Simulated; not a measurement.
## Single-point calculation, with input and output: BiAu

- system: BiAu (F-43m, 2 atoms in the cell)
- method: DFT, PBE, plane waves, PAW, spin-orbit coupling

The structure was built on a prototype by a generator; it need not be a known phase. Figures and captions count atoms from 1; the log counts them from 0 in places.

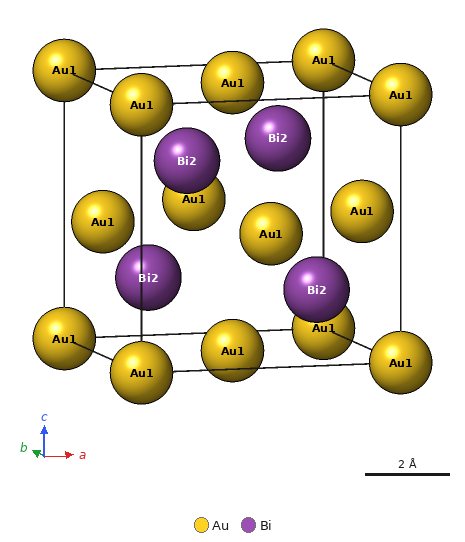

The structure (spheres-only view of the cell 4 times as large as that of the calculation, set on its symmetry axes, seen slightly off an axis; atoms are numbered from 1 in the order of the input).

Input
```yaml
crystal:
  lattice:
    - [0.0, 3.2261418259, 3.2261418259]
    - [3.2261418259, 0.0, 3.2261418259]
    - [3.2261418259, 3.2261418259, 0.0]
  atoms:
    - { symbol: Au, position: [0.0, 0.0, 0.0] }
    - { symbol: Bi, position: [0.25, 0.25, 0.25] }
basis:
  ecutwfc: 420
  ecutrho_ratio: 4
kpoints:
  mp_grid: { grid: [6, 6, 6] }
hamiltonian:
  xc: pbe
scf:
  occupations: { method: gaussian, width: 0.05 }
output:
  forces: true
  stress: true
magnetization:
  noncollinear: true
  spin_orbit: true
```

Run as:
```bash
dft run input.yaml --threads 4 --pin off --max-ram 9216MiB --backend cpu --events-out ev --progress --plain --runs-dir out
```

Output
```
Engine: dft, x86_64-unknown-linux-gnu
Pseudopotentials: kind: paw_fr
Pseudopotential: Au, paw_fr, valence charge 19, recommended cutoff 420 eV (normal), Au.paw#standard-fr
Pseudopotential: Bi, paw_fr, valence charge 15, recommended cutoff 420 eV (normal), Bi.paw#standard-fr
Functional definition: PBE
  parameter kappa = 0.804
  parameter beta = 0.06672455060314922
  exchange = pbe_x(kappa = kappa, mu = beta*pi^2/3)
  correlation = pbe_c(beta = beta)
non-collinear run that drives no moment, with spin-orbit: no starting moment large enough to seed its density (crystal.atoms[].spin), no starting occupations that ask for one, no magnetisation constraint and no magnetic field, so the semilocal B_xc is pinned to zero
Crystal: 2 atoms, lattice volume = 67.155 Å³
Basis set: ecut = 420 eV, 1363 PW (Γ), exchange–correlation on 64×64×64 points (8 copies of the dense FFT grid, shifted against one another)
Bands: 42, of which v1, the nominal top of the filled ones, is band 34 counted from 1 (33 counted from 0)
Symmetry: 24 space group operations + 24 with time reversal
Magnetic group: BNS 216.75 (UNI 1577), of the structure as read, at distance tolerance 4.1e-5 Å
k-points: 16 of 216 (time reversal used)
Projection manifold: j_resolved (fully-relativistic pseudo-atomic orbitals)
Non-local potential: Au, projectors of the file, l = 0: 3, l = 1: 4, l = 2: 4, l = 3: 2
Non-local potential: Bi, projectors of the file, l = 0: 2, l = 1: 4, l = 2: 4, l = 3: 4
PAW form: soft (Blöchl's): semilocal exchange-correlation on the pseudo side does not see the compensation charge
PAW one-centre angular grid: Au, 590 points (default); XC on 64 Gauss nodes
PAW one-centre angular grid: Bi, 590 points (default); XC on 96 Gauss nodes
Initial density: superposition of atomic densities (chi_scale 0.1, normalization cell, long waves kept (reshape's long-wave potential 0.00 eV rms))
Initial wavefunctions: pseudopotential atomic-orbital guess
Functional: x = pbe(κ = 0.804, μ = 0.2195149727645171), c = pbe(β = 0.06672455060314922)
SCF iter   1: F=—  HF=-25626.675028 eV  |F-HF|=—  |Δ(HF+E_count)|=         —  Δρ=9.20e-2  dr2=9.48e0  dr2_m=0.00e0 (ungated)  ethr=3.10e-3  |M|=0.00e0 ∫|m|=0.00e0 μB  |m|>n=0.0e0 m-floor=0.0e0 τ_xc=0.0e0  β_m=0.30  ⟨swp⟩=8.5  Hψ=3323  notcnv=0  defer=4
preconditioner: auto → Kerker (q_TF=auto, 2.436 Å⁻¹)  [metal: Δε(μ)=0.030 eV  Ē_g=7.787 eV  σ=0.050 eV  W_gap=0.33  n_scr=14 (ndim 8)  ℏωp=18.1 eV  f_vac=0.118  D(μ)=2.55/eV (n_scr^D=14)]
spin=Noncollinear: Kerker preconditioning applied to the charge; magnetization (m_x, m_y, m_z) channels mix plain (no charge-response kernel on spin).
SCF iter   2: F=—  HF=-25625.130551 eV  |F-HF|=—  |Δ(HF+E_count)|=    1.54e0  Δρ=4.05e-2  dr2=1.93e0  dr2_m=0.00e0 (ungated)  ethr=3.10e-3  |M|=0.00e0 ∫|m|=0.00e0 μB  |m|>n=0.0e0 m-floor=0.0e0 τ_xc=0.0e0  β_m=0.41  ⟨swp⟩=2.6  Hψ=1129  notcnv=0  defer=54
preconditioner: auto → none  [insulator: Δε(μ)=0.146 eV  Ē_g=13.168 eV  σ=0.050 eV  W_gap=0.92  n_scr=14 (ndim 8)  ℏωp=21.3 eV  f_vac=0.125  D(μ)=0.58/eV (n_scr^D=0)  ε∞_Penn≈3.6]
SCF iter   3: F=—  HF=-25624.688522 eV  |F-HF|=—  |Δ(HF+E_count)|=   4.42e-1  Δρ=8.20e-3  dr2=2.75e-2  dr2_m=0.00e0 (ungated)  ethr=3.10e-3  |M|=0.00e0 ∫|m|=0.00e0 μB  |m|>n=0.0e0 m-floor=0.0e0 τ_xc=0.0e0  β_m=0.63  ⟨swp⟩=2.5  Hψ=1015  notcnv=0  defer=54
SCF iter   4: F=—  HF=-25624.699823 eV  |F-HF|=—  |Δ(HF+E_count)|=   1.13e-2  Δρ=4.32e-3  dr2=2.32e-2  dr2_m=0.00e0 (ungated)  ethr=8.10e-5  |M|=0.00e0 ∫|m|=0.00e0 μB  |m|>n=0.0e0 m-floor=0.0e0 τ_xc=0.0e0  β_m=0.59  ⟨swp⟩=2.9  Hψ=1388  notcnv=0  defer=50
SCF iter   5: F=—  HF=-25624.695168 eV  |F-HF|=—  |Δ(HF+E_count)|=   4.65e-3  Δρ=1.20e-3  dr2=2.15e-3  dr2_m=0.00e0 (ungated)  ethr=6.82e-5  |M|=0.00e0 ∫|m|=0.00e0 μB  |m|>n=0.0e0 m-floor=0.0e0 τ_xc=0.0e0  β_m=0.80  ⟨swp⟩=2.1  Hψ=831  notcnv=0  defer=50
SCF iter   6: F=—  HF=-25624.694843 eV  |F-HF|=—  |Δ(HF+E_count)|=   3.25e-4  Δρ=5.47e-4  dr2=4.56e-4  dr2_m=0.00e0 (ungated)  ethr=6.32e-6  |M|=0.00e0 ∫|m|=0.00e0 μB  |m|>n=0.0e0 m-floor=0.0e0 τ_xc=0.0e0  β_m=0.63  ⟨swp⟩=2.1  Hψ=859  notcnv=0  defer=50
SCF iter   7: F=—  HF=-25624.694721 eV  |F-HF|=—  |Δ(HF+E_count)|=   1.22e-4  Δρ=1.45e-4  dr2=3.22e-5  dr2_m=0.00e0 (ungated)  ethr=1.34e-6  |M|=0.00e0 ∫|m|=0.00e0 μB  |m|>n=0.0e0 m-floor=0.0e0 τ_xc=0.0e0  β_m=0.82  ⟨swp⟩=2.1  Hψ=800  notcnv=0  defer=50
SCF iter   8: F=—  HF=-25624.694714 eV  |F-HF|=—  |Δ(HF+E_count)|=   7.32e-6  Δρ=1.92e-5  dr2=3.59e-7  dr2_m=0.00e0 (ungated)  ethr=9.48e-8  |M|=0.00e0 ∫|m|=0.00e0 μB  |m|>n=0.0e0 m-floor=0.0e0 τ_xc=0.0e0  β_m=0.71  ⟨swp⟩=2.0  Hψ=836  notcnv=0  defer=50
SCF iter   9: F=-25624.694713 eV  HF=-25624.694713 eV  |F-HF|=9.98e-9  |Δ(HF+E_count)|=   8.08e-8  Δρ=4.59e-6  dr2=1.27e-8  dr2_m=0.00e0 (ungated)  ethr=2.94e-10  |M|=0.00e0 ∫|m|=0.00e0 μB  |m|>n=0.0e0 m-floor=0.0e0 τ_xc=0.0e0  ⟨swp⟩=5.0  Hψ=2434  notcnv=0
SCF 1 converged in 9 iterations: F = -25624.694713 eV  dr2 = 1.27e-8
  greatest PAW one-centre occupation: 1.000 electrons in one spin orbital (limit 2), on the Au atom at site 0 (counted from 0), in its partial waves of l = 0
SCF converged after 9 iterations
Magnetization: |M| = 0.0000 μB,  M = (+0.0000, +0.0000, +0.0000) μB
Absolute magnetization: 0.0000 μB (∫|m|)
  site 0: m = (+0.0000, +0.0000, +0.0000) μB, |m| = 0.0000 μB  (R = 1.15 Å)
  site 1: m = (+0.0000, +0.0000, +0.0000) μB, |m| = 0.0000 μB  (R = 1.15 Å)
Free energy (F): -25624.694713 eV
Harris-Foulkes:  -25624.694713 eV  (|F-HF|=9.98e-9)
Internal energy: -25624.691682 eV  (E = F + TS)
E sigma→0 (E₀):  -25624.693198 eV
Entropy (-TS):   -0.003031 eV (-1.516 meV/atom)
Fermi energy:    9.034504 eV
--- Per-component energies (eV) ---
  E_band       = -545.040976
  E_kinetic    = 908.195620
  E_local      = -4639.800890  (includes V_loc(G=0)·N_el)
  E_nonlocal   = 620.731576
  E_hartree    = 1814.371300
  E_xc         = -378.867480
  E_vxc        = -418.609060  (∫ρ·V_xc dr)
  E_paw        = -20441.256562  (= ΣΔE_a)
  E_vpaw       = -644.308144  (= ΣTr[D̂ρ^β])
  E_aug_tail   = 0.000926  (compensation charges beyond the density's cutoff)
  E_ewald      = -3508.066171
  E_smearing   = -0.003031  (= −TS)
  E_closure    = -0.000000  (closes the sum)
  Σ components = -25624.694713   (vs F -25624.694713, Δ=0.00e0)
--- Forces (eV/Å), atoms counted from 1 ---
  atom   1  Au    -0.00000000    -0.00000000    -0.00000000
  atom   2  Bi    -0.00000000    -0.00000000     0.00000000
  max |Σ_I F_I| component: 3.59e-16 eV/Å
--- Stress (GPa, compression-positive) ---
        0.305615      -0.000000       0.000000
       -0.000000       0.305615      -0.000000
        0.000000      -0.000000       0.305615
  P = ⅓ Tr σ = 0.3056 GPa (3.056 kbar)
```

Results in brief

| quantity | value |
| --- | --- |
| outcome | converged |
| space group (tolerance 0.01 Å) | F-43m (216) |
| electrons treated | 34 |
| free energy | −25624.6947 eV |
| Fermi energy | 9.035 eV |
| net moment of the cell | 0.00 μB |
| integrated absolute moment | 0.00 μB |
| pressure | 0.31 GPa |
| largest force (length of the vector) | under 0.001 eV/Å |
| hardware | 4 threads of AMD EPYC (Zen 3), 189 GiB of memory available, shared host |
| wall time | 13 s (CPU time 22 s) |
| peak memory | 0.63 GiB |

Remarks

Settings chosen away from the usual ones: kpoints.mp_grid.grid = [6, 6, 6]. These settings are looser than, or depart from, a standard set-up, so the numbers are not reference values for this system.
